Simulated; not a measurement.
## C₂H₇FSSi: molecular dynamics (part 1 of 5)

The run: molecular dynamics of C₂H₇FSSi. Method and program: RKS PBE0/STO-3G.

It belongs to a series of runs on one base structure; here: dynamics from the last frame of an earlier run. Figures and captions count atoms from 1; the log counts them from 0 in places.

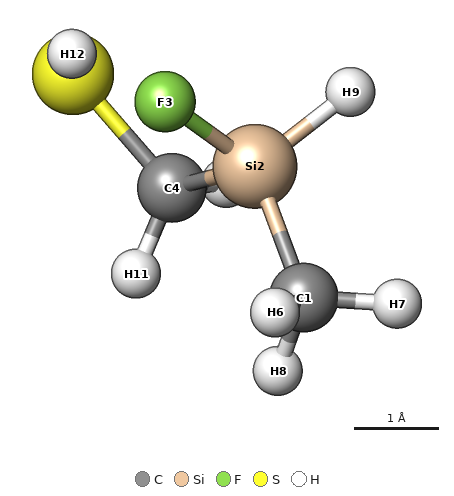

The starting structure (ball-and-stick view, seen at a tilt; atoms are numbered from 1 in the order of the input).

## Input
```yaml
crystal:
  periodic: [false, false, false]
  atoms:
    - { symbol: C, position_ang: [-1.283053, -1.015808, 0.903715] }
    - { symbol: Si, position_ang: [0.170923, 0.087091, 0.563654] }
    - { symbol: F, position_ang: [-0.266013, 1.672836, 0.778608] }
    - { symbol: C, position_ang: [0.763131, 0.053863, -1.205622] }
    - { symbol: S, position_ang: [1.439014, 1.690022, -1.565205] }
    - { symbol: H, position_ang: [-2.196283, -0.518918, 1.284606] }
    - { symbol: H, position_ang: [-0.999367, -1.845258, 1.598596] }
    - { symbol: H, position_ang: [-1.579377, -1.560927, -0.004283] }
    - { symbol: H, position_ang: [1.251689, -0.223187, 1.502453] }
    - { symbol: H, position_ang: [1.587887, -0.678731, -1.337917] }
    - { symbol: H, position_ang: [-0.018239, -0.315915, -1.907742] }
    - { symbol: H, position_ang: [0.687517, 2.337941, -0.600612] }
basis:
  gaussian: { orbitals: STO-3G }
hamiltonian:
  xc: pbe0
md:
  timestep: 0.5
  n_steps: 400
  ensemble: nvt_langevin
  temperature: 300.0
  initial_velocities: maxwell_boltzmann
  seed: 857856
  friction: 0.02
scf:
  lower_state_search: "off"
```

Hardware: 1 thread of Arm Neoverse V2, 24 GiB of memory available, shared host.

Launched with:
```bash
dft run input.yaml --threads 1 --pin off --max-ram 2048MiB --backend cpu --events-out ev --progress --plain --runs-dir out
```

## Output
```
Engine: dft, aarch64-unknown-linux-gnu
Functional definition: PBE0
  parameter a = 0.25
  parameter kappa = 0.804
  parameter beta = 0.06672455060314922
  exchange = (1 - a)*pbe_x(kappa = kappa, mu = beta*pi^2/3) + a*exact_x
  correlation = pbe_c(beta = beta)
these checks for a lower state are left out or cut short: stability, starts, cluster_reference, orbital_swaps, neighbouring_geometries, increment
555 factors; integrals over basis functions are off by at most 9.5e-6 eV
mean field evaluation 1: about -23329.8570 eV, gradient 1.9e1 eV
mean field evaluation 2: about -23330.2574 eV, gradient 1.8e1 eV
mean field evaluation 4: about -23331.2801 eV, gradient 5.3e-1 eV
mean field evaluation 8: about -23331.2499 eV, gradient 1.9e-2 eV
mean field -23331.24988550 eV, -857.4076188029 hartree, gradient 5.6e-7 eV, S^2 0.000000; 0 other end points of the search recorded, 0 dependent functions left out
the calculation of the forces begins
reference -23331.24990318 eV, -857.4076194526 hartree; 29, 29 occupied and 11, 11 virtual orbitals, 555 factors
md step     0: t =     0.00 fs  T =   275.0 K  F+E_penalty+E_count = -23331.24988550 eV  E_kin = 0.426558 eV  (13 SCF iters)
these checks for a lower state are left out or cut short: stability, starts, cluster_reference, orbital_swaps, neighbouring_geometries, increment
555 factors; integrals over basis functions are off by at most 9.8e-6 eV
mean field evaluation 16: about -23331.2972 eV, gradient 6.9e-1 eV
mean field -23331.26977609 eV, -857.4083497688 hartree, gradient 1.3e-6 eV, S^2 0.000000; 0 other end points of the search recorded, 0 dependent functions left out
the calculation of the forces begins
reference -23331.26979374 eV, -857.4083504173 hartree; 29, 29 occupied and 11, 11 virtual orbitals, 555 factors
md step     1: t =     0.50 fs  T =   283.9 K  F+E_penalty+E_count = -23331.26977609 eV  E_kin = 0.440360 eV  (18 SCF iters)
[... from here on the SCF iterations and repeated set-up lines of each step are left out, up to the last step ...]
md step     2: t =     1.00 fs  T =   285.4 K  F+E_penalty+E_count = -23331.26187643 eV  E_kin = 0.442670 eV  (18 SCF iters)
md step     3: t =     1.50 fs  T =   259.5 K  F+E_penalty+E_count = -23331.22376819 eV  E_kin = 0.402558 eV  (18 SCF iters)
md step     4: t =     2.00 fs  T =   221.4 K  F+E_penalty+E_count = -23331.16584733 eV  E_kin = 0.343354 eV  (18 SCF iters)
md step     5: t =     2.50 fs  T =   197.0 K  F+E_penalty+E_count = -23331.11385377 eV  E_kin = 0.305529 eV  (18 SCF iters)
md step     6: t =     3.00 fs  T =   166.7 K  F+E_penalty+E_count = -23331.08837399 eV  E_kin = 0.258508 eV  (18 SCF iters)
md step     7: t =     3.50 fs  T =   150.2 K  F+E_penalty+E_count = -23331.09256960 eV  E_kin = 0.232969 eV  (18 SCF iters)
md step     8: t =     4.00 fs  T =   157.0 K  F+E_penalty+E_count = -23331.11200161 eV  E_kin = 0.243544 eV  (18 SCF iters)
md step     9: t =     4.50 fs  T =   158.8 K  F+E_penalty+E_count = -23331.12802185 eV  E_kin = 0.246390 eV  (18 SCF iters)
md step    10: t =     5.00 fs  T =   165.1 K  F+E_penalty+E_count = -23331.12816035 eV  E_kin = 0.256039 eV  (18 SCF iters)
md step    11: t =     5.50 fs  T =   160.4 K  F+E_penalty+E_count = -23331.10793257 eV  E_kin = 0.248724 eV  (18 SCF iters)
md step    12: t =     6.00 fs  T =   132.5 K  F+E_penalty+E_count = -23331.07317903 eV  E_kin = 0.205549 eV  (18 SCF iters)
md step    13: t =     6.50 fs  T =   107.8 K  F+E_penalty+E_count = -23331.03751679 eV  E_kin = 0.167216 eV  (12 SCF iters)
md step    14: t =     7.00 fs  T =   101.1 K  F+E_penalty+E_count = -23331.01242053 eV  E_kin = 0.156753 eV  (12 SCF iters)
md step    15: t =     7.50 fs  T =   104.8 K  F+E_penalty+E_count = -23331.00228510 eV  E_kin = 0.162494 eV  (12 SCF iters)
md step    16: t =     8.00 fs  T =   110.0 K  F+E_penalty+E_count = -23331.00964015 eV  E_kin = 0.170633 eV  (12 SCF iters)
md step    17: t =     8.50 fs  T =   126.4 K  F+E_penalty+E_count = -23331.02855653 eV  E_kin = 0.195997 eV  (12 SCF iters)
md step    18: t =     9.00 fs  T =   154.6 K  F+E_penalty+E_count = -23331.05854431 eV  E_kin = 0.239853 eV  (18 SCF iters)
md step    19: t =     9.50 fs  T =   155.2 K  F+E_penalty+E_count = -23331.09456793 eV  E_kin = 0.240687 eV  (18 SCF iters)
md step    20: t =    10.00 fs  T =   178.4 K  F+E_penalty+E_count = -23331.12577696 eV  E_kin = 0.276727 eV  (18 SCF iters)
md step    21: t =    10.50 fs  T =   196.6 K  F+E_penalty+E_count = -23331.14701829 eV  E_kin = 0.304940 eV  (18 SCF iters)
md step    22: t =    11.00 fs  T =   183.3 K  F+E_penalty+E_count = -23331.15481913 eV  E_kin = 0.284392 eV  (18 SCF iters)
md step    23: t =    11.50 fs  T =   171.4 K  F+E_penalty+E_count = -23331.15087544 eV  E_kin = 0.265916 eV  (18 SCF iters)
md step    24: t =    12.00 fs  T =   165.9 K  F+E_penalty+E_count = -23331.14301537 eV  E_kin = 0.257277 eV  (18 SCF iters)
md step    25: t =    12.50 fs  T =   152.3 K  F+E_penalty+E_count = -23331.14166289 eV  E_kin = 0.236210 eV  (18 SCF iters)
md step    26: t =    13.00 fs  T =   158.5 K  F+E_penalty+E_count = -23331.15589838 eV  E_kin = 0.245803 eV  (12 SCF iters)
md step    27: t =    13.50 fs  T =   181.5 K  F+E_penalty+E_count = -23331.18280673 eV  E_kin = 0.281596 eV  (18 SCF iters)
md step    28: t =    14.00 fs  T =   187.1 K  F+E_penalty+E_count = -23331.21174953 eV  E_kin = 0.290274 eV  (18 SCF iters)
md step    29: t =    14.50 fs  T =   192.9 K  F+E_penalty+E_count = -23331.23253633 eV  E_kin = 0.299264 eV  (18 SCF iters)
md step    30: t =    15.00 fs  T =   195.3 K  F+E_penalty+E_count = -23331.23986457 eV  E_kin = 0.303005 eV  (18 SCF iters)
md step    31: t =    15.50 fs  T =   189.2 K  F+E_penalty+E_count = -23331.23321356 eV  E_kin = 0.293531 eV  (18 SCF iters)
md step    32: t =    16.00 fs  T =   171.6 K  F+E_penalty+E_count = -23331.21885358 eV  E_kin = 0.266191 eV  (18 SCF iters)
md step    33: t =    16.50 fs  T =   171.9 K  F+E_penalty+E_count = -23331.20811707 eV  E_kin = 0.266662 eV  (18 SCF iters)
md step    34: t =    17.00 fs  T =   173.4 K  F+E_penalty+E_count = -23331.20614735 eV  E_kin = 0.269030 eV  (18 SCF iters)
md step    35: t =    17.50 fs  T =   189.8 K  F+E_penalty+E_count = -23331.21099772 eV  E_kin = 0.294366 eV  (18 SCF iters)
md step    36: t =    18.00 fs  T =   188.7 K  F+E_penalty+E_count = -23331.22090511 eV  E_kin = 0.292619 eV  (18 SCF iters)
md step    37: t =    18.50 fs  T =   202.1 K  F+E_penalty+E_count = -23331.23814913 eV  E_kin = 0.313500 eV  (18 SCF iters)
md step    38: t =    19.00 fs  T =   229.0 K  F+E_penalty+E_count = -23331.25793892 eV  E_kin = 0.355131 eV  (18 SCF iters)
md step    39: t =    19.50 fs  T =   244.3 K  F+E_penalty+E_count = -23331.27061733 eV  E_kin = 0.378920 eV  (18 SCF iters)
md step    40: t =    20.00 fs  T =   234.9 K  F+E_penalty+E_count = -23331.26974528 eV  E_kin = 0.364430 eV  (18 SCF iters)
md step    41: t =    20.50 fs  T =   212.3 K  F+E_penalty+E_count = -23331.25424201 eV  E_kin = 0.329286 eV  (18 SCF iters)
md step    42: t =    21.00 fs  T =   201.0 K  F+E_penalty+E_count = -23331.22833693 eV  E_kin = 0.311707 eV  (18 SCF iters)
md step    43: t =    21.50 fs  T =   194.2 K  F+E_penalty+E_count = -23331.19817881 eV  E_kin = 0.301276 eV  (18 SCF iters)
md step    44: t =    22.00 fs  T =   193.7 K  F+E_penalty+E_count = -23331.17629806 eV  E_kin = 0.300477 eV  (18 SCF iters)
md step    45: t =    22.50 fs  T =   200.6 K  F+E_penalty+E_count = -23331.17222156 eV  E_kin = 0.311149 eV  (18 SCF iters)
md step    46: t =    23.00 fs  T =   184.2 K  F+E_penalty+E_count = -23331.17923836 eV  E_kin = 0.285701 eV  (18 SCF iters)
md step    47: t =    23.50 fs  T =   186.9 K  F+E_penalty+E_count = -23331.19011374 eV  E_kin = 0.289882 eV  (18 SCF iters)
md step    48: t =    24.00 fs  T =   197.6 K  F+E_penalty+E_count = -23331.20201316 eV  E_kin = 0.306460 eV  (18 SCF iters)
md step    49: t =    24.50 fs  T =   194.0 K  F+E_penalty+E_count = -23331.20804269 eV  E_kin = 0.300942 eV  (18 SCF iters)
md step    50: t =    25.00 fs  T =   180.4 K  F+E_penalty+E_count = -23331.20480605 eV  E_kin = 0.279823 eV  (18 SCF iters)
md step    51: t =    25.50 fs  T =   169.3 K  F+E_penalty+E_count = -23331.19598445 eV  E_kin = 0.262563 eV  (18 SCF iters)
md step    52: t =    26.00 fs  T =   156.1 K  F+E_penalty+E_count = -23331.18557923 eV  E_kin = 0.242179 eV  (18 SCF iters)
md step    53: t =    26.50 fs  T =   162.3 K  F+E_penalty+E_count = -23331.17608004 eV  E_kin = 0.251735 eV  (18 SCF iters)
md step    54: t =    27.00 fs  T =   168.4 K  F+E_penalty+E_count = -23331.16801887 eV  E_kin = 0.261278 eV  (18 SCF iters)
md step    55: t =    27.50 fs  T =   163.5 K  F+E_penalty+E_count = -23331.16321759 eV  E_kin = 0.253621 eV  (18 SCF iters)
md step    56: t =    28.00 fs  T =   175.7 K  F+E_penalty+E_count = -23331.16677564 eV  E_kin = 0.272525 eV  (18 SCF iters)
md step    57: t =    28.50 fs  T =   168.4 K  F+E_penalty+E_count = -23331.17421062 eV  E_kin = 0.261227 eV  (18 SCF iters)
md step    58: t =    29.00 fs  T =   145.1 K  F+E_penalty+E_count = -23331.17771616 eV  E_kin = 0.225105 eV  (18 SCF iters)
md step    59: t =    29.50 fs  T =   151.8 K  F+E_penalty+E_count = -23331.18184782 eV  E_kin = 0.235407 eV  (18 SCF iters)
md step    60: t =    30.00 fs  T =   150.1 K  F+E_penalty+E_count = -23331.18656602 eV  E_kin = 0.232835 eV  (18 SCF iters)
md step    61: t =    30.50 fs  T =   139.2 K  F+E_penalty+E_count = -23331.19075920 eV  E_kin = 0.215904 eV  (18 SCF iters)
md step    62: t =    31.00 fs  T =   145.6 K  F+E_penalty+E_count = -23331.19696492 eV  E_kin = 0.225875 eV  (18 SCF iters)
md step    63: t =    31.50 fs  T =   144.8 K  F+E_penalty+E_count = -23331.20507141 eV  E_kin = 0.224636 eV  (18 SCF iters)
md step    64: t =    32.00 fs  T =   138.0 K  F+E_penalty+E_count = -23331.21758221 eV  E_kin = 0.214127 eV  (18 SCF iters)
md step    65: t =    32.50 fs  T =   144.4 K  F+E_penalty+E_count = -23331.23408239 eV  E_kin = 0.223971 eV  (18 SCF iters)
md step    66: t =    33.00 fs  T =   169.8 K  F+E_penalty+E_count = -23331.24932561 eV  E_kin = 0.263413 eV  (18 SCF iters)
md step    67: t =    33.50 fs  T =   182.6 K  F+E_penalty+E_count = -23331.25631063 eV  E_kin = 0.283241 eV  (18 SCF iters)
md step    68: t =    34.00 fs  T =   201.6 K  F+E_penalty+E_count = -23331.25595397 eV  E_kin = 0.312696 eV  (18 SCF iters)
md step    69: t =    34.50 fs  T =   187.4 K  F+E_penalty+E_count = -23331.25001266 eV  E_kin = 0.290665 eV  (18 SCF iters)
md step    70: t =    35.00 fs  T =   188.9 K  F+E_penalty+E_count = -23331.24185412 eV  E_kin = 0.292953 eV  (18 SCF iters)
md step    71: t =    35.50 fs  T =   193.3 K  F+E_penalty+E_count = -23331.23957415 eV  E_kin = 0.299903 eV  (18 SCF iters)
md step    72: t =    36.00 fs  T =   183.9 K  F+E_penalty+E_count = -23331.24690674 eV  E_kin = 0.285230 eV  (18 SCF iters)
md step    73: t =    36.50 fs  T =   192.8 K  F+E_penalty+E_count = -23331.25866580 eV  E_kin = 0.299045 eV  (18 SCF iters)
md step    74: t =    37.00 fs  T =   178.6 K  F+E_penalty+E_count = -23331.26902760 eV  E_kin = 0.277088 eV  (18 SCF iters)
md step    75: t =    37.50 fs  T =   179.4 K  F+E_penalty+E_count = -23331.27292592 eV  E_kin = 0.278235 eV  (18 SCF iters)
md step    76: t =    38.00 fs  T =   198.8 K  F+E_penalty+E_count = -23331.26845725 eV  E_kin = 0.308356 eV  (18 SCF iters)
md step    77: t =    38.50 fs  T =   182.2 K  F+E_penalty+E_count = -23331.25814702 eV  E_kin = 0.282675 eV  (18 SCF iters)
md step    78: t =    39.00 fs  T =   176.0 K  F+E_penalty+E_count = -23331.24515609 eV  E_kin = 0.273057 eV  (18 SCF iters)
md step    79: t =    39.50 fs  T =   164.8 K  F+E_penalty+E_count = -23331.22918622 eV  E_kin = 0.255588 eV  (18 SCF iters)
md step    80: t =    40.00 fs  T =   154.8 K  F+E_penalty+E_count = -23331.21489684 eV  E_kin = 0.240166 eV  (18 SCF iters)
md step    81: t =    40.50 fs  T =   170.6 K  F+E_penalty+E_count = -23331.20722551 eV  E_kin = 0.264664 eV  (18 SCF iters)
md step    82: t =    41.00 fs  T =   170.9 K  F+E_penalty+E_count = -23331.20761546 eV  E_kin = 0.265151 eV  (18 SCF iters)
md step    83: t =    41.50 fs  T =   180.3 K  F+E_penalty+E_count = -23331.21511782 eV  E_kin = 0.279688 eV  (18 SCF iters)
md step    84: t =    42.00 fs  T =   176.9 K  F+E_penalty+E_count = -23331.22249934 eV  E_kin = 0.274418 eV  (18 SCF iters)
md step    85: t =    42.50 fs  T =   201.5 K  F+E_penalty+E_count = -23331.22768472 eV  E_kin = 0.312620 eV  (18 SCF iters)
md step    86: t =    43.00 fs  T =   202.7 K  F+E_penalty+E_count = -23331.22892525 eV  E_kin = 0.314472 eV  (18 SCF iters)
md step    87: t =    43.50 fs  T =   211.8 K  F+E_penalty+E_count = -23331.22088699 eV  E_kin = 0.328480 eV  (18 SCF iters)
md step    88: t =    44.00 fs  T =   206.2 K  F+E_penalty+E_count = -23331.20434466 eV  E_kin = 0.319872 eV  (18 SCF iters)
md step    89: t =    44.50 fs  T =   205.0 K  F+E_penalty+E_count = -23331.18791710 eV  E_kin = 0.318048 eV  (17 SCF iters)
md step    90: t =    45.00 fs  T =   217.0 K  F+E_penalty+E_count = -23331.17874147 eV  E_kin = 0.336644 eV  (18 SCF iters)
md step    91: t =    45.50 fs  T =   234.3 K  F+E_penalty+E_count = -23331.17834457 eV  E_kin = 0.363479 eV  (18 SCF iters)
md step    92: t =    46.00 fs  T =   212.0 K  F+E_penalty+E_count = -23331.18179736 eV  E_kin = 0.328846 eV  (18 SCF iters)
md step    93: t =    46.50 fs  T =   241.5 K  F+E_penalty+E_count = -23331.18776024 eV  E_kin = 0.374566 eV  (18 SCF iters)
md step    94: t =    47.00 fs  T =   256.3 K  F+E_penalty+E_count = -23331.19458243 eV  E_kin = 0.397480 eV  (18 SCF iters)
md step    95: t =    47.50 fs  T =   267.5 K  F+E_penalty+E_count = -23331.19597393 eV  E_kin = 0.414993 eV  (18 SCF iters)
md step    96: t =    48.00 fs  T =   276.3 K  F+E_penalty+E_count = -23331.18906095 eV  E_kin = 0.428592 eV  (18 SCF iters)
md step    97: t =    48.50 fs  T =   275.1 K  F+E_penalty+E_count = -23331.17170532 eV  E_kin = 0.426735 eV  (18 SCF iters)
md step    98: t =    49.00 fs  T =   263.6 K  F+E_penalty+E_count = -23331.14625072 eV  E_kin = 0.408952 eV  (18 SCF iters)
md step    99: t =    49.50 fs  T =   265.6 K  F+E_penalty+E_count = -23331.11254443 eV  E_kin = 0.412050 eV  (18 SCF iters)
md step   100: t =    50.00 fs  T =   231.2 K  F+E_penalty+E_count = -23331.07202102 eV  E_kin = 0.358671 eV  (18 SCF iters)
md step   101: t =    50.50 fs  T =   212.3 K  F+E_penalty+E_count = -23331.03357093 eV  E_kin = 0.329233 eV  (18 SCF iters)
md step   102: t =    51.00 fs  T =   199.5 K  F+E_penalty+E_count = -23331.00380235 eV  E_kin = 0.309417 eV  (18 SCF iters)
md step   103: t =    51.50 fs  T =   171.5 K  F+E_penalty+E_count = -23330.98719631 eV  E_kin = 0.266049 eV  (18 SCF iters)
md step   104: t =    52.00 fs  T =   197.6 K  F+E_penalty+E_count = -23330.98665738 eV  E_kin = 0.306529 eV  (12 SCF iters)
md step   105: t =    52.50 fs  T =   201.4 K  F+E_penalty+E_count = -23330.99701456 eV  E_kin = 0.312436 eV  (18 SCF iters)
md step   106: t =    53.00 fs  T =   199.2 K  F+E_penalty+E_count = -23331.01011928 eV  E_kin = 0.308959 eV  (18 SCF iters)
md step   107: t =    53.50 fs  T =   217.2 K  F+E_penalty+E_count = -23331.02163526 eV  E_kin = 0.336884 eV  (18 SCF iters)
md step   108: t =    54.00 fs  T =   231.5 K  F+E_penalty+E_count = -23331.02837314 eV  E_kin = 0.359075 eV  (18 SCF iters)
md step   109: t =    54.50 fs  T =   255.7 K  F+E_penalty+E_count = -23331.03311093 eV  E_kin = 0.396594 eV  (18 SCF iters)
md step   110: t =    55.00 fs  T =   279.1 K  F+E_penalty+E_count = -23331.03714915 eV  E_kin = 0.432950 eV  (18 SCF iters)
md step   111: t =    55.50 fs  T =   266.8 K  F+E_penalty+E_count = -23331.04347381 eV  E_kin = 0.413887 eV  (18 SCF iters)
md step   112: t =    56.00 fs  T =   271.3 K  F+E_penalty+E_count = -23331.05761836 eV  E_kin = 0.420834 eV  (18 SCF iters)
md step   113: t =    56.50 fs  T =   293.8 K  F+E_penalty+E_count = -23331.07801760 eV  E_kin = 0.455731 eV  (18 SCF iters)
md step   114: t =    57.00 fs  T =   297.5 K  F+E_penalty+E_count = -23331.10112261 eV  E_kin = 0.461525 eV  (18 SCF iters)
md step   115: t =    57.50 fs  T =   310.3 K  F+E_penalty+E_count = -23331.12685773 eV  E_kin = 0.481293 eV  (18 SCF iters)
md step   116: t =    58.00 fs  T =   337.5 K  F+E_penalty+E_count = -23331.15187459 eV  E_kin = 0.523467 eV  (18 SCF iters)
md step   117: t =    58.50 fs  T =   335.3 K  F+E_penalty+E_count = -23331.16799436 eV  E_kin = 0.520093 eV  (18 SCF iters)
md step   118: t =    59.00 fs  T =   363.6 K  F+E_penalty+E_count = -23331.17105681 eV  E_kin = 0.563984 eV  (18 SCF iters)
md step   119: t =    59.50 fs  T =   356.7 K  F+E_penalty+E_count = -23331.15925242 eV  E_kin = 0.553308 eV  (18 SCF iters)
md step   120: t =    60.00 fs  T =   352.6 K  F+E_penalty+E_count = -23331.14032658 eV  E_kin = 0.546985 eV  (18 SCF iters)
md step   121: t =    60.50 fs  T =   357.1 K  F+E_penalty+E_count = -23331.12193907 eV  E_kin = 0.553871 eV  (18 SCF iters)
md step   122: t =    61.00 fs  T =   358.3 K  F+E_penalty+E_count = -23331.11393508 eV  E_kin = 0.555692 eV  (18 SCF iters)
md step   123: t =    61.50 fs  T =   359.9 K  F+E_penalty+E_count = -23331.11596528 eV  E_kin = 0.558276 eV  (18 SCF iters)
md step   124: t =    62.00 fs  T =   364.2 K  F+E_penalty+E_count = -23331.11212725 eV  E_kin = 0.564874 eV  (18 SCF iters)
md step   125: t =    62.50 fs  T =   355.5 K  F+E_penalty+E_count = -23331.09147554 eV  E_kin = 0.551393 eV  (18 SCF iters)
md step   126: t =    63.00 fs  T =   353.1 K  F+E_penalty+E_count = -23331.05683029 eV  E_kin = 0.547652 eV  (18 SCF iters)
md step   127: t =    63.50 fs  T =   334.2 K  F+E_penalty+E_count = -23331.02231262 eV  E_kin = 0.518459 eV  (18 SCF iters)
md step   128: t =    64.00 fs  T =   320.1 K  F+E_penalty+E_count = -23330.99823129 eV  E_kin = 0.496535 eV  (18 SCF iters)
md step   129: t =    64.50 fs  T =   318.0 K  F+E_penalty+E_count = -23330.98976009 eV  E_kin = 0.493321 eV  (18 SCF iters)
md step   130: t =    65.00 fs  T =   330.9 K  F+E_penalty+E_count = -23331.00035961 eV  E_kin = 0.513250 eV  (18 SCF iters)
md step   131: t =    65.50 fs  T =   346.6 K  F+E_penalty+E_count = -23331.02621774 eV  E_kin = 0.537559 eV  (18 SCF iters)
md step   132: t =    66.00 fs  T =   343.7 K  F+E_penalty+E_count = -23331.05548921 eV  E_kin = 0.533186 eV  (18 SCF iters)
md step   133: t =    66.50 fs  T =   349.5 K  F+E_penalty+E_count = -23331.07705630 eV  E_kin = 0.542047 eV  (18 SCF iters)
md step   134: t =    67.00 fs  T =   341.7 K  F+E_penalty+E_count = -23331.08280250 eV  E_kin = 0.530089 eV  (18 SCF iters)
md step   135: t =    67.50 fs  T =   345.7 K  F+E_penalty+E_count = -23331.07435160 eV  E_kin = 0.536266 eV  (18 SCF iters)
md step   136: t =    68.00 fs  T =   349.5 K  F+E_penalty+E_count = -23331.05390754 eV  E_kin = 0.542066 eV  (18 SCF iters)
md step   137: t =    68.50 fs  T =   355.6 K  F+E_penalty+E_count = -23331.02692150 eV  E_kin = 0.551609 eV  (18 SCF iters)
md step   138: t =    69.00 fs  T =   332.2 K  F+E_penalty+E_count = -23331.00352064 eV  E_kin = 0.515353 eV  (18 SCF iters)
md step   139: t =    69.50 fs  T =   347.0 K  F+E_penalty+E_count = -23330.99213960 eV  E_kin = 0.538169 eV  (18 SCF iters)
md step   140: t =    70.00 fs  T =   320.5 K  F+E_penalty+E_count = -23330.99040633 eV  E_kin = 0.497155 eV  (18 SCF iters)
md step   141: t =    70.50 fs  T =   342.1 K  F+E_penalty+E_count = -23330.99306678 eV  E_kin = 0.530641 eV  (18 SCF iters)
md step   142: t =    71.00 fs  T =   339.8 K  F+E_penalty+E_count = -23330.99368917 eV  E_kin = 0.527026 eV  (18 SCF iters)
md step   143: t =    71.50 fs  T =   318.4 K  F+E_penalty+E_count = -23330.98796884 eV  E_kin = 0.493950 eV  (18 SCF iters)
md step   144: t =    72.00 fs  T =   294.4 K  F+E_penalty+E_count = -23330.97760173 eV  E_kin = 0.456582 eV  (18 SCF iters)
md step   145: t =    72.50 fs  T =   319.4 K  F+E_penalty+E_count = -23330.96395631 eV  E_kin = 0.495423 eV  (18 SCF iters)
md step   146: t =    73.00 fs  T =   288.9 K  F+E_penalty+E_count = -23330.94998942 eV  E_kin = 0.448194 eV  (18 SCF iters)
```

Time and hardware: the PBE0/STO-3G dynamics run behind this (12 atoms in its input) needed 11 min on one thread of Arm Neoverse V2. The machine was shared, and the program was a development build.
